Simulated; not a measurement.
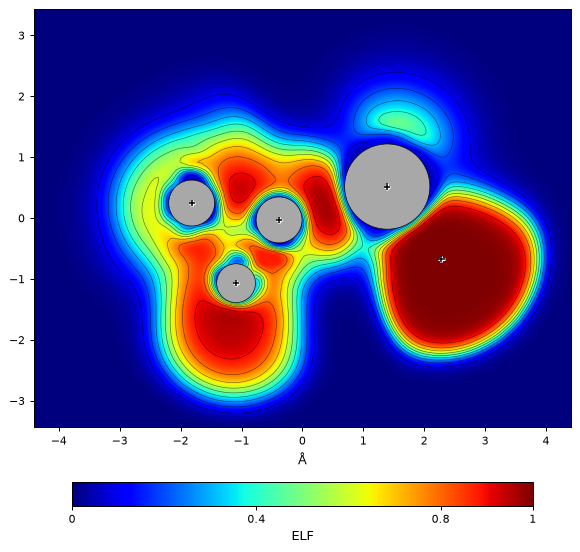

The electron localisation function on a plane through atoms (crosses mark nuclei in the plane; grey discs cover the cores).

Computed with RKS PBE0-D4/def2-TZVPP.

Candidates:
A. CH7BSi2 (SMILES BC1[SiH2][SiH2]1)
B. H2S3 (SMILES SSS)
C. C2H5NSi (SMILES [SiH3]C1=NC1)

> Which candidate gave the map?

Candidate C: C2H5NSi on the plane of atoms C2, N3 and C4, which holds Si, C, N and H. C–N (1.26 Å): the ELF peaks at about 0.85 between the atoms (a short, multiple covalent bond). C–C (1.46 Å): the ELF peaks at about 0.80 between the atoms (a shared electron pair).

Timing: 3 timed runs behind this (PBE0-D4/def2-TZVPP single point) needed 1.6 to 4.5 s of wall time each, on 2 threads of Arm Neoverse V2 or Intel Xeon 6975P-C. Shared hosts; development build.
